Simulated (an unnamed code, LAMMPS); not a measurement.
# A ladder of settings on Zn2+ BF4- in dimethoxyethane and tetrahydrofuran at 360 K (85 atoms), part 3 of 4

One fixed geometry of Zn2+ BF4- in dimethoxyethane and tetrahydrofuran at 360 K (85 atoms) is solved on a ladder of settings. A setting counts as converged where the r.m.s. difference of forces stays under 1 % of the r.m.s. force.

unnamed code; Kohn-Sham DFT, PBE+D3(BJ), PAW (set soft_2), plane waves.

The cell: 20 C, 8 O, 46 H, 2 B, 8 F and 1 Zn. The network of contacts between molecules at the start is that of the classical potential that made the cell. The density was typed from a rule of thumb and may lie off the real one at this temperature. The Brillouin zone is sampled at Γ only, in a cell whose shortest periodic width is 10 Å.

So far. Step 7 (Functional LDA (no dispersion)): Forces differ from the reference by 278 meV/Å r.m.s., 24 % of their size; the pressure by -2.3 GPa and the gap by -0.24 eV. Step 8 (A run with a doubtful setting): The fault in the input: a radius in the wrong unit (support_functions.accuracy = "low" and support_functions.radius = "4 eV"). The fix is to give the radius as a length.

## (9) Other settings

Changed here: magnetization.spin_polarized = true, scf.mixing.algorithm = "anderson", scf.mixing.beta = 0.3, scf.occupations.method = "tetrahedron" and starting moments = "other".

This step: Kohn-Sham DFT, PBE+D3(BJ), PAW (set soft_2), plane waves (unnamed code).

input.yaml reads:

```yaml
crystal:
  lattice:
    - [9.70304, 0.0, 0.0]
    - [0.0, 9.70304, 0.0]
    - [0.0, 0.0, 9.70304]
  atoms:
    - { symbol: C, position: [0.10958, 0.97764, 0.27092], spin: 1.0 }
    - { symbol: O, position: [0.07472, 0.10715, 0.20583], spin: 2.0 }
    - { symbol: C, position: [0.94182, 0.14308, 0.26313], spin: 1.0 }
    - { symbol: C, position: [0.90223, 0.28314, 0.21108], spin: 2.0 }
    - { symbol: O, position: [0.99216, 0.31078, 0.09473], spin: 1.0 }
    - { symbol: C, position: [0.91439, 0.39642, 0.0072], spin: 1.0 }
    - { symbol: H, position: [0.11313, 0.9823, 0.37541], spin: 1.0 }
    - { symbol: H, position: [0.04635, 0.89512, 0.24138], spin: 3.0 }
    - { symbol: H, position: [0.20873, 0.95649, 0.22731], spin: 3.0 }
    - { symbol: H, position: [0.87203, 0.07695, 0.20896], spin: 3.0 }
    - { symbol: H, position: [0.92579, 0.12742, 0.37415], spin: 2.0 }
    - { symbol: H, position: [0.79825, 0.29346, 0.18437], spin: 2.0 }
    - { symbol: H, position: [0.93497, 0.35302, 0.29153], spin: 3.0 }
    - { symbol: H, position: [0.80809, 0.37096, 0.99272], spin: 1.0 }
    - { symbol: H, position: [0.96929, 0.40245, 0.91011], spin: 1.0 }
    - { symbol: H, position: [0.91768, 0.49986, 0.0458], spin: 2.0 }
    - { symbol: C, position: [0.3972, 0.78341, 0.69807], spin: 2.0 }
    - { symbol: O, position: [0.25211, 0.73669, 0.70677], spin: 3.0 }
    - { symbol: C, position: [0.18133, 0.76516, 0.58824], spin: 2.0 }
    - { symbol: C, position: [0.04135, 0.71234, 0.61947], spin: 2.0 }
    - { symbol: O, position: [0.9824, 0.76606, 0.74211], spin: 3.0 }
    - { symbol: C, position: [0.83486, 0.74054, 0.7469], spin: 2.0 }
    - { symbol: H, position: [0.4225, 0.86086, 0.77764], spin: 1.0 }
    - { symbol: H, position: [0.46106, 0.69521, 0.72357], spin: 1.0 }
    - { symbol: H, position: [0.41677, 0.82454, 0.60141], spin: 2.0 }
    - { symbol: H, position: [0.18441, 0.87573, 0.56342], spin: 3.0 }
    - { symbol: H, position: [0.2117, 0.70567, 0.49864], spin: 1.0 }
    - { symbol: H, position: [0.97166, 0.74163, 0.53046], spin: 1.0 }
    - { symbol: H, position: [0.048, 0.5974, 0.64748], spin: 2.0 }
    - { symbol: H, position: [0.80256, 0.7737, 0.84462], spin: 2.0 }
    - { symbol: H, position: [0.81262, 0.63049, 0.72762], spin: 3.0 }
    - { symbol: H, position: [0.77656, 0.80299, 0.66976], spin: 1.0 }
    - { symbol: C, position: [0.27742, 0.55615, 0.00239], spin: 3.0 }
    - { symbol: O, position: [0.24485, 0.41384, 0.99792], spin: 3.0 }
    - { symbol: C, position: [0.2781, 0.36265, 0.86263], spin: 3.0 }
    - { symbol: C, position: [0.19544, 0.23402, 0.81902], spin: 2.0 }
    - { symbol: O, position: [0.15897, 0.15244, 0.94114], spin: 1.0 }
    - { symbol: C, position: [0.12995, 0.00911, 0.90185], spin: 2.0 }
    - { symbol: H, position: [0.31991, 0.58557, 0.09673], spin: 3.0 }
    - { symbol: H, position: [0.35085, 0.58383, 0.91691], spin: 2.0 }
    - { symbol: H, position: [0.18075, 0.60957, 0.99102], spin: 1.0 }
    - { symbol: H, position: [0.24492, 0.43769, 0.78091], spin: 3.0 }
    - { symbol: H, position: [0.39052, 0.33673, 0.8516], spin: 1.0 }
    - { symbol: H, position: [0.09719, 0.24965, 0.76424], spin: 2.0 }
    - { symbol: H, position: [0.25884, 0.17714, 0.75361], spin: 2.0 }
    - { symbol: H, position: [0.22392, 0.96431, 0.85734], spin: 3.0 }
    - { symbol: H, position: [0.04605, 0.01767, 0.82901], spin: 1.0 }
    - { symbol: H, position: [0.10098, 0.92977, 0.98917], spin: 2.0 }
    - { symbol: C, position: [0.55039, 0.20719, 0.60425], spin: 3.0 }
    - { symbol: C, position: [0.6756, 0.22334, 0.69397], spin: 2.0 }
    - { symbol: C, position: [0.77154, 0.30761, 0.60642], spin: 1.0 }
    - { symbol: O, position: [0.74403, 0.27307, 0.46474], spin: 1.0 }
    - { symbol: C, position: [0.6089, 0.20945, 0.4615], spin: 3.0 }
    - { symbol: H, position: [0.48439, 0.11607, 0.62739], spin: 3.0 }
    - { symbol: H, position: [0.4818, 0.29852, 0.60969], spin: 2.0 }
    - { symbol: H, position: [0.66334, 0.27246, 0.7956], spin: 1.0 }
    - { symbol: H, position: [0.70357, 0.11762, 0.72389], spin: 3.0 }
    - { symbol: H, position: [0.87711, 0.27951, 0.6253], spin: 3.0 }
    - { symbol: H, position: [0.74493, 0.41313, 0.62779], spin: 1.0 }
    - { symbol: H, position: [0.6352, 0.11588, 0.40882], spin: 2.0 }
    - { symbol: H, position: [0.55784, 0.27534, 0.38538], spin: 3.0 }
    - { symbol: C, position: [0.63619, 0.6001, 0.3533], spin: 3.0 }
    - { symbol: C, position: [0.58485, 0.74281, 0.31092], spin: 1.0 }
    - { symbol: C, position: [0.70986, 0.82247, 0.27101], spin: 1.0 }
    - { symbol: O, position: [0.81779, 0.7553, 0.33034], spin: 2.0 }
    - { symbol: C, position: [0.78453, 0.61025, 0.32441], spin: 3.0 }
    - { symbol: H, position: [0.60917, 0.57317, 0.46367], spin: 3.0 }
    - { symbol: H, position: [0.58144, 0.51945, 0.2868], spin: 3.0 }
    - { symbol: H, position: [0.5043, 0.73449, 0.22647], spin: 1.0 }
    - { symbol: H, position: [0.53839, 0.78692, 0.40627], spin: 1.0 }
    - { symbol: H, position: [0.71579, 0.92428, 0.29945], spin: 3.0 }
    - { symbol: H, position: [0.73485, 0.80734, 0.16097], spin: 3.0 }
    - { symbol: H, position: [0.83363, 0.55478, 0.40638], spin: 3.0 }
    - { symbol: H, position: [0.81402, 0.5658, 0.22121], spin: 2.0 }
    - { symbol: B, position: [0.47747, 0.1431, 0.08129], spin: 3.0 }
    - { symbol: F, position: [0.34932, 0.19754, 0.1376], spin: 1.0 }
    - { symbol: F, position: [0.47288, 0.02804, 0.16354], spin: 1.0 }
    - { symbol: F, position: [0.58801, 0.23058, 0.05204], spin: 1.0 }
    - { symbol: F, position: [0.45107, 0.0901, 0.95528], spin: 1.0 }
    - { symbol: B, position: [0.2112, 0.42285, 0.39672], spin: 2.0 }
    - { symbol: F, position: [0.20918, 0.35331, 0.52234], spin: 1.0 }
    - { symbol: F, position: [0.17375, 0.32547, 0.29305], spin: 2.0 }
    - { symbol: F, position: [0.33654, 0.46674, 0.35452], spin: 1.0 }
    - { symbol: F, position: [0.10784, 0.52546, 0.37315], spin: 2.0 }
    - { symbol: Zn, position: [0.16398, 0.24334, 0.10797], spin: 3.0 }
kpoints:
  mp_grid: { grid: [1, 1, 1] }
hamiltonian:
  xc: pbe
  dispersion: d3bj
scf:
  occupations: { method: tetrahedron }
  mixing: { algorithm: anderson, beta: 0.3 }
output:
  forces: true
  stress: true
  populations: true
  dos:
    method: { smearing: { sigma: 0.1 } }
    de: 0.1
    projected: { site_lists: { B: [B], C: [C], F: [F], H: [H], O: [O] } }
  eigenvalues: true
magnetization:
  spin_polarized: true
```

Launch:

```console
dft run input.yaml --threads 4 --pin off --max-ram 8192MiB --backend cpu --events-out ev --progress --plain --runs-dir out
```

Numbers of over 12 decimals in the logs are rounded to 6 here.

The program printed:

```text
Warning: scf.occupations.method: one k-point leaves the tetrahedra no width, so the bands are filled by fermi_dirac at 0.0002 eV. In a gap the Fermi level, from which typed energy windows count, stands in the middle, and a product that sums over its own mesh keeps the tetrahedra and counts from the valence top. [...]
[...]
Crystal: 85 atoms, lattice volume = 913.531 Å³
Basis set: ecut = 420 eV, 17845 PW (Γ), exchange–correlation on 144×144×144 points (8 copies of the dense FFT grid, shifted against one another)
Bands: 294, of which v1, the nominal top of the filled ones, is band 124 counted from 1 (123 counted from 0)
Symmetry: 1 space group operations
[...]
k-points: 1
[... 13 lines on functional and potentials left out ...]
Starting moments: Σ|m| = 169 μB on 85 of 85 sites
[...]
SCF iter   1: F=—  HF=-20332.215458 eV  |F-HF|=—  |Δ(HF+E_count)|=         —  Δρ=1.72e-1 (↑1.13e-1 ↓1.72e-1)  dr2=2.93e2  dr2_m=1.30e2  M=10.000 μB ∫|m|=12.597 μB  β_m=0.30  ethr=3.10e-3  ⟨swp⟩=6.0  Hψ=2716  notcnv=0  defer=110
[...]
spin=Collinear: Resta preconditioning applied to the charge; magnetization (m = ρ↑ − ρ↓) channel mixes plain (no charge-response kernel on spin).
SCF iter   2: F=—  HF=-20351.895557 eV  |F-HF|=—  |Δ(HF+E_count)|=    1.97e1  Δρ=1.26e-1 (↑8.41e-2 ↓1.26e-1)  dr2=4.83e1  dr2_m=8.14e1  M=0.000 μB ∫|m|=4.789 μB  β_m=0.30  ethr=3.10e-3  ⟨swp⟩=4.0  Hψ=1289  notcnv=0  defer=162  κ⁻¹=1.0e0(r=1)
SCF iter   3: F=—  HF=-20370.989922 eV  |F-HF|=—  |Δ(HF+E_count)|=    1.91e1  Δρ=8.43e-2 (↑6.18e-2 ↓8.43e-2)  dr2=1.63e1  dr2_m=4.06e1  M=0.000 μB ∫|m|=3.496 μB  β_m=0.30  ethr=3.10e-3  ⟨swp⟩=3.0  Hψ=1123  notcnv=0  defer=162  κ⁻¹=4.3e-2(r=2)
[...]
SCF iter   7: F=—  HF=-20391.375899 eV  |F-HF|=—  |Δ(HF+E_count)|=    1.62e0  Δρ=1.77e-2 (↑1.77e-2 ↓1.75e-2)  dr2=8.59e-3  dr2_m=2.59e0  M=0.000 μB ∫|m|=1.175 μB  β_m=0.30  ethr=1.56e-5  ⟨swp⟩=4.5  Hψ=1031  notcnv=0  defer=162
[...]
spin-set hold released at iteration 7 (site moments contracting): the magnetisation degrees of freedom join the quasi-Newton model from the next iteration; the mixer history was flushed
SCF iter   8: F=—  HF=-20392.178179 eV  |F-HF|=—  |Δ(HF+E_count)|=   8.02e-1  Δρ=1.26e-2 (↑1.26e-2 ↓1.25e-2)  dr2=4.34e-3  dr2_m=1.32e0  M=0.000 μB ∫|m|=0.910 μB  β_m=0.30  ethr=3.46e-6  ⟨swp⟩=5.0  Hψ=1060  notcnv=0  defer=162  κ⁻¹=1.0e0(r=1)
SCF iter   9: F=—  HF=-20392.995600 eV  |F-HF|=—  |Δ(HF+E_count)|=   8.17e-1  Δρ=9.61e-4 (↑9.10e-4 ↓9.61e-4)  dr2=4.51e-4  dr2_m=7.25e-3  M=0.000 μB ∫|m|=0.217 μB  β_m=0.30  ethr=1.75e-6  ⟨swp⟩=7.0  Hψ=1447  notcnv=0  defer=162  κ⁻¹=3.2e-5(r=2)
[...]
SCF iter  17: F=-20393.002394 eV  HF=-20393.002394 eV  |F-HF|=5.64e-10  |Δ(HF+E_count)|=   3.74e-9  Δρ=3.50e-7 (↑3.39e-7 ↓3.50e-7)  dr2=3.26e-10  dr2_m=9.11e-10  M=0.000 μB ∫|m|=0.000 μB  β_m=0.30  ethr=1.00e-12  ⟨swp⟩=1.5  Hψ=1424  notcnv=0  κ⁻¹=4.3e-8(r=7)
SCF iter  18: F=-20393.002394 eV  HF=-20393.002394 eV  |F-HF|=4.37e-11  |Δ(HF+E_count)|=  9.20e-10  Δρ=1.17e-7 (↑1.17e-7 ↓1.07e-7)  dr2=3.36e-11  dr2_m=9.38e-11  M=0.000 μB ∫|m|=0.000 μB  ethr=1.00e-12  ⟨swp⟩=1.0  Hψ=1216  notcnv=0
SCF 1 converged in 18 iterations: F = -20393.002394 eV  dr2 = 3.36e-11
[...]
WARN: the starting moments were not kept: the SCF closed with an absolute magnetisation of 2.5e-5 μB, where they sum to 169 μB in size (85 sites). That is at most 0.1 of that sum. Measured as dr2_m measures the in/out step, that magnetisation stands 1.5e-11 eV from none, [...]
this state was not tested for a lower state beside it, because the mixer in use, unlike msr1, does not test its closes by its own steps (another_mixer; see scf.mixing.algorithm and scf.lower_state_search)
SCF converged after 18 iterations
Magnetization: 0.0000 μB (124.0000 up, 124.0000 down)
Absolute magnetization: 0.0000 μB (∫|ρ↑−ρ↓|, with the PAW one-centre terms)
[...]
Per-site moments (μB) at R_I (Å): [(4.78157475776758e-8, 0.418878), (2.4229858633295743e-7, 0.596692), (-1.3715210112879962e-7, 0.441696), (2.0757588260798556e-7, 0.431673), (2.663313628874918e-7, 0.580624), [...]
Free energy (F): -20393.002394 eV
[...]
Internal energy: -20393.002394 eV  (E = F + TS)
E sigma→0 (E₀):  -20393.002394 eV
Fermi energy:    1.516483 eV
[...]
Σ components = -20393.002394   (vs F -20393.002394, Δ=0.00e0)
--- Forces (eV/Å), atoms counted from 1 ---
  atom   1  C      1.68801849     0.73319078    -3.31358503
  atom   2  O     -2.14930292    -2.98453593     3.27500779
  atom   3  C     -1.03427549    -0.37390525    -1.42317339
  atom   4  C      2.91614599     0.31081816     2.03655530
[...]
atom  85  Zn     2.87623636     1.44086400     0.29864960
  max |Σ_I F_I| component: 7.29e-6 eV/Å
--- Stress (GPa, compression-positive) ---
        5.424687      -1.404286       1.400012
       -1.404284       4.236880       1.522783
        1.400013       1.522787       4.354305
  P = ⅓ Tr σ = 4.6720 GPa (46.720 kbar)
--- Band table (eV) ---
[...]
--- Löwdin populations: 85 sites ---
  site symbol       q [e]    m [muB]
     0      C      4.2704     0.0000
     1      O      6.3985     0.0000
     2      C      4.0755    -0.0000
[...]
84     Zn     10.4174    -0.0000
  spilling = 0.011932 (of n_electrons = 248.000000)
```

It took 34 s on 4 threads of Arm Neoverse V2, shared host; peak memory 1.8 GiB.

The program notes that starting moments were not kept and the stability of the SCF solution was not settled. Further notices: tetrahedra set aside.

The program set the tetrahedra aside and kept another filling, so they aren't tested. Forces differ from the reference by 0.01 meV/Å r.m.s., 9.0e-4 % of their size. It took 34 s and 18 cycles; the reference's time can't be set against it, since the two runs asked for unlike analyses.

## (10) All settings compared

Each row is set against the plane-wave reference (Kohn-Sham DFT, PBE+D3(BJ), PAW (set soft_2), plane waves; r.m.s. force component 1.15 eV/Å). Energies are set beside the reference only for runs with its functional, potentials and electron count. Times are for 4 threads of Arm Neoverse V2, shared host. The reference's time includes ELF and grids, which some other runs skip.

```
                                                                                                                                                                 run  Δ force, r.m.s. (meV/Å)  share of r.m.s. force (%)  Δ energy (meV/atom)  Δ pressure (GPa)  Δ gap (eV)  cycles   time  host memory (GiB)
                                                                                                                                                           reference                        -                          -                    -                 -           -      10  8.1 s                1.0
                                                                                                                                              functional BLYP+D3(BJ)                      141                       12.2                    -             0.323      0.0893      10  7.8 s                1.0
                                                                                                                                norm-conserving potentials (1320 eV)                     10.6                      0.920                    -           -0.0227      0.0014      14   45 s                3.4
                                                                                                                                                       accuracy high                     0.01                     9.0e-4                    0                 0     -1.0e-4      12  8.9 s                1.0
                                                                                                                                      functional LDA (no dispersion)                      278                       24.2                    -             -2.35      -0.243      10  6.9 s               0.92
magnetization.spin_polarized = true, scf.mixing.algorithm = "anderson", scf.mixing.beta = 0.3, scf.occupations.method = "tetrahedron" and starting moments = "other"                     0.01                     9.0e-4                    0                 0     -1.0e-4      18   34 s                1.8
```

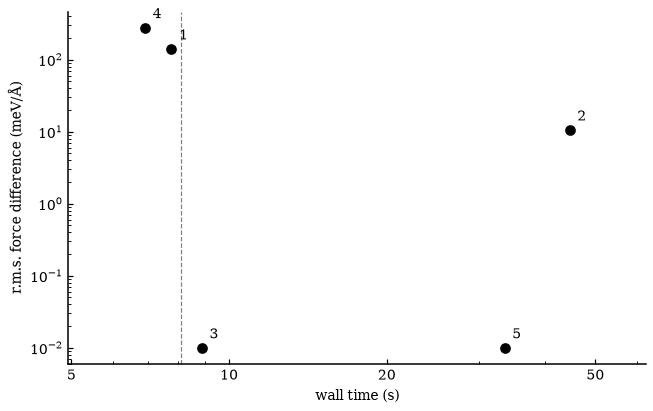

Force difference from the reference against wall time; the dashed line marks the reference's time. Points: 1 functional BLYP+D3(BJ); 2 norm-conserving potentials (1320 eV); 3 accuracy high; 4 functional LDA (no dispersion); 5 magnetization.spin_polarized = true, scf.mixing.algorithm = "anderson", scf.mixing.beta = 0.3, scf.occupations.method = "tetrahedron" and starting moments = "other".

## (11) The reference in detail

The comparisons rest on this run, so its electronic structure is set out here.

Neighbours are counted within 1.34 Å (H-C), 1.85 Å (C-C), 1.73 Å (C-O), 1.72 Å (F-B), 2.38 Å (F-Zn), 2.20 Å (O-Zn).

Length of the force by element and coordination:

```
element  coordination  atoms  mean length of the force (eV/Å)  spread  least  most
      B           all      2                             1.61  0.0795   1.53  1.69
      C           all     20                             2.20   0.765   1.15  3.79
      F           all      8                             2.00   0.970  0.632  3.45
      F             1      6                             2.08    1.04  0.632  3.45
      F             2      2                             1.75   0.671   1.08  2.42
      H           all     46                             1.14   0.653  0.153  3.27
      O           all      8                             3.14    1.41   1.46  5.21
      O             2      4                             2.56    1.08   1.46  3.81
      O             3      4                             3.72    1.45   1.61  5.21
     Zn           all      1                             3.23       0   3.23  3.23
```

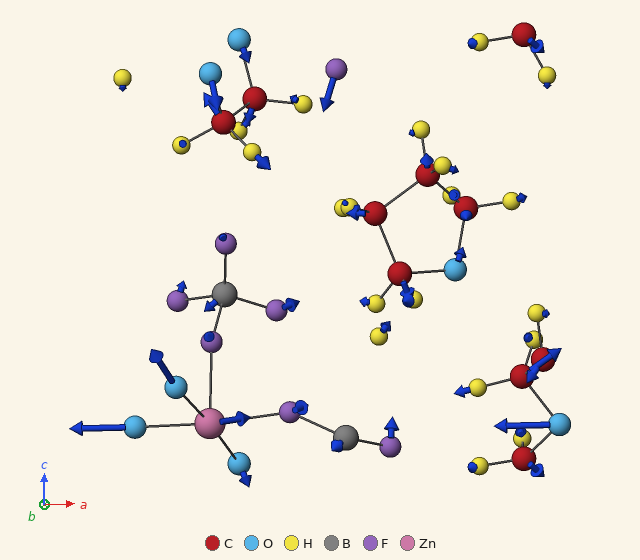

Forces as arrows; the longest in the cell is 5.21 eV/Å. Drawn is a slice 4 Å thick, seen along the normal of the ac plane. Bonds to atoms that aren't drawn are left out.

Löwdin charges by element and coordination (they lack the spilled electrons, 0.035 e an atom on average):

```
element  coordination  atoms  mean charge (e)  spread   least     most
      B           all      2            0.891  0.0044   0.886    0.895
      C           all     20           -0.157  0.0989  -0.287  -0.0205
      F           all      8           -0.385  0.0227  -0.420   -0.354
      F             1      6           -0.374  0.0125  -0.395   -0.354
      F             2      2           -0.420  6.0e-4  -0.420   -0.419
      H           all     46            0.192  0.0235   0.136    0.236
      O           all      8           -0.376  0.0251  -0.417   -0.340
      O             2      4           -0.356   0.014  -0.379   -0.340
      O             3      4           -0.395  0.0172  -0.417   -0.369
     Zn           all      1             1.58       0    1.58     1.58
```

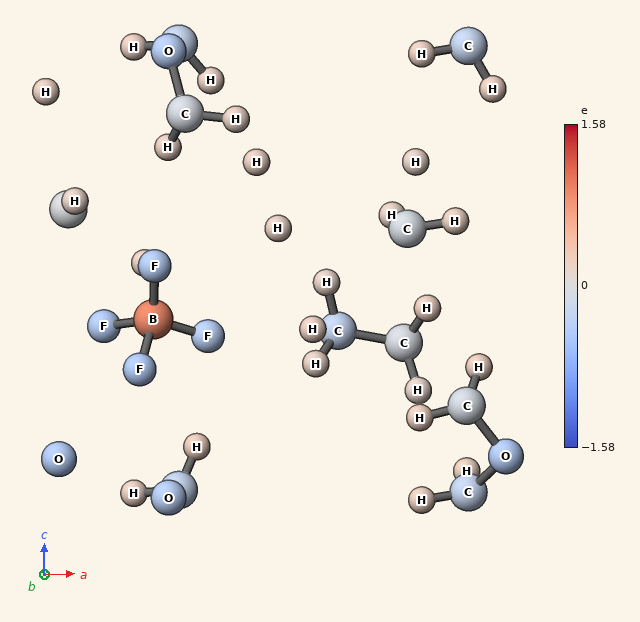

Atoms coloured by Löwdin charge. Drawn is a slice 4 Å thick, seen along the normal of the ac plane. Bonds to atoms that aren't drawn are left out.

Density of states as counts of states in windows of 1 eV (from the Fermi level), total and the larger projections:

```
from (eV)  to (eV)  total   C p   F p  H s  O p  C s
      -14      -13    4.3   0.6   0.0  0.8  0.4  2.3
      -13      -12    9.3   0.7   0.0  2.3  1.5  4.3
      -12      -11    4.9   0.4   0.0  1.4  0.7  2.0
      -11      -10    5.7   1.1   0.0  1.4  0.9  1.6
      -10       -9    5.4   1.6   0.3  1.3  0.5  1.4
       -9       -8   11.8   2.9   2.5  1.8  1.8  1.6
       -8       -7   13.4   5.2   1.6  1.8  3.3  0.2
       -7       -6   30.1  10.7   6.7  4.2  5.4  0.4
       -6       -5   18.8   8.0   2.3  4.0  2.4  0.3
       -5       -4   26.4   9.4   5.0  5.2  2.1  0.2
       -4       -3   31.4   9.8  13.3  4.5  2.1  0.1
       -3       -2   21.4   5.4   9.5  2.1  3.2  0.1
       -2       -1   18.6   3.3   3.1  3.1  6.6  0.1
       -1        0    7.4   0.7   0.0  1.4  5.1  0.0
        0        1    1.3   0.1   0.0  0.2  0.9  0.0
        1        4    0.0   0.0   0.0  0.0  0.0  0.0
        4        5    4.6   1.1   0.0  1.3  0.1  0.5
```

With fixed occupations the program's Fermi level is the highest filled level; weight inside the gap is the broadening of levels at its edges.

Between -25 and -14 eV lie 38 more states.

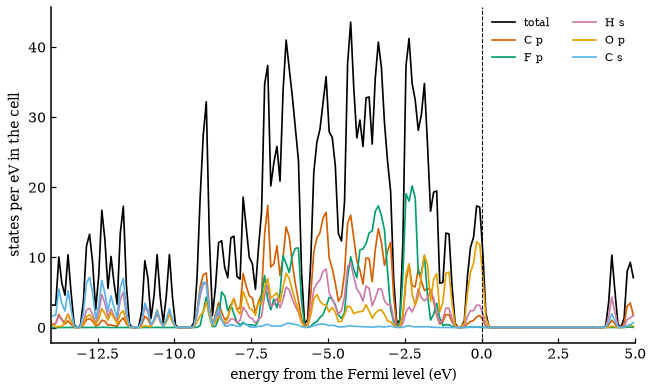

Total and projected density of states, with the broadening of the input.

Not all projections were asked for or kept, so they needn't add up to the total.

The levels nearest the highest filled one (over half full), pooled over k-points and spins:

```
level less the highest filled one (eV)  occupation
                                 -1.18           2
                                 -1.05           2
                                -0.395           2
                                -0.221           2
                                -0.112           2
                                     0           2
                                  4.25           0
                                  4.79           0
                                  5.03           0
                                  5.18           0
                                  5.38           0
                                  5.47           0
```

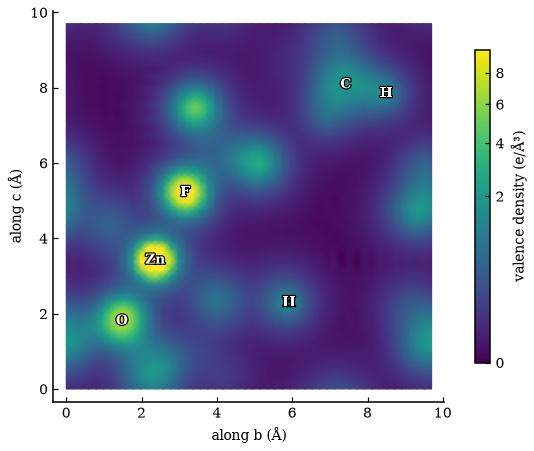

Valence density in the bc plane at fractional x = 0.164, with atoms of C and H and O and F and Zn within 0.2 Å of it. It is the smooth field of the valence electrons, not physical close to the nuclei. The map starts off the cell's origin, so that atoms lie inside it. The colour scale is stretched toward low values.

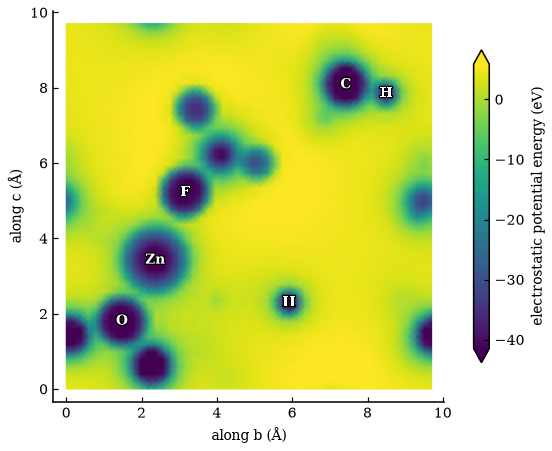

Electrostatic potential energy in the bc plane at fractional x = 0.164, with atoms of C and H and O and F and Zn within 0.2 Å of it. With pseudopotentials it is smooth inside the atoms' cores, unlike the true potential. The map starts off the cell's origin, so that atoms lie inside it.

Mean Löwdin charges: B +0.89, C -0.16, F -0.39, H +0.19, O -0.38, Zn +1.58 e (they miss 1.2 % of the electrons, so they add up to more than the cell's charge).

[end of part 3 of 4]

[Logs are printed without paths, hosts, clocks, repeated set-up lines and the standing remarks that a program may print on its own settings, such as how far it seeks lower states.]

[Hosts, paths, dates, database ids (printed as entryN), source tags and the programs' standing remarks are cut or masked in the printed files.]
